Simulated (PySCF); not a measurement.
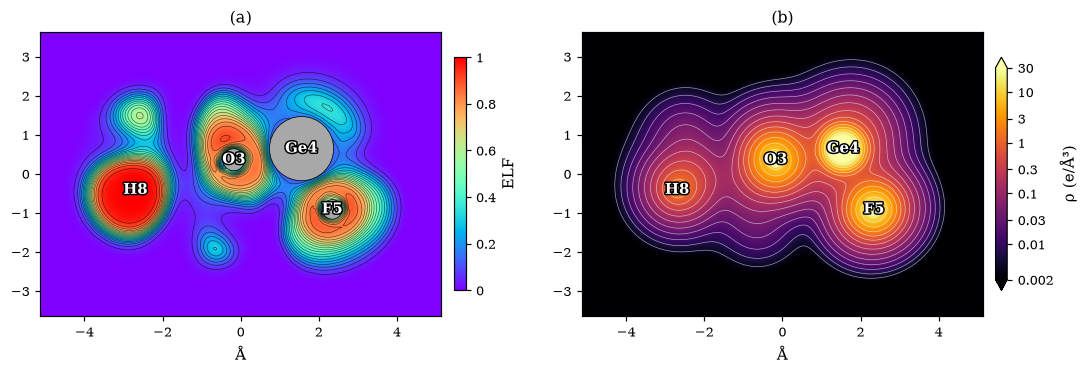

The picture shows: C2H7FGeO. (a) ELF; (b) total electron density on the plane of atoms O3, Ge4 and F5. Grey discs cover the atomic cores in the ELF map.

Geometry: PBE0-D3(BJ)/def2-SVP.

All numbers below come from DFT single point, gas phase, functional PBE0 (PySCF).

```yaml
atoms:
  - { symbol: C, position_ang: [1.9116, 0.2375, -0.3212] }
  - { symbol: C, position_ang: [0.5429, -0.3945, -0.2330] }
  - { symbol: O, position_ang: [-0.3089, 0.4481, 0.5147] }
  - { symbol: Ge, position_ang: [-2.0566, 0.2493, 0.4655] }
  - { symbol: F, position_ang: [-2.4292, -1.2935, 1.1847] }
  - { symbol: H, position_ang: [1.8550, 1.2137, -0.8254] }
  - { symbol: H, position_ang: [2.6032, -0.4082, -0.8833] }
  - { symbol: H, position_ang: [2.3235, 0.3964, 0.6864] }
  - { symbol: H, position_ang: [0.6100, -1.3875, 0.2491] }
  - { symbol: H, position_ang: [0.1375, -0.5631, -1.2515] }
  - { symbol: H, position_ang: [-2.5496, 0.1557, -0.9864] }
  - { symbol: H, position_ang: [-2.6474, 1.3413, 1.3544] }
```

Describe what can be read from this map.

- Atoms in the plane: O, Ge, F and H.
- Ge–F (1.74 Å): ρ at the midpoint is about 0.9 e/Å³; the ELF peaks at about 0.80 in the valence shell of F, 0.5 Å from its nucleus, and is about 0.25 at the midpoint.
- Ge–O (1.76 Å): ρ at the midpoint is about 0.99 e/Å³; the ELF peaks at about 0.85 in the valence shell of O, 0.6 Å from its nucleus, and is about 0.30 at the midpoint.
- The ELF also peaks beside F5 and O3, away from the bonds: lone-pair regions.

Time and hardware: the PySCF run behind this (12 atoms in its input) took 16 s of wall time on one thread of Arm Neoverse N1, with a peak memory of 0.59 GiB. The host was shared with other jobs.
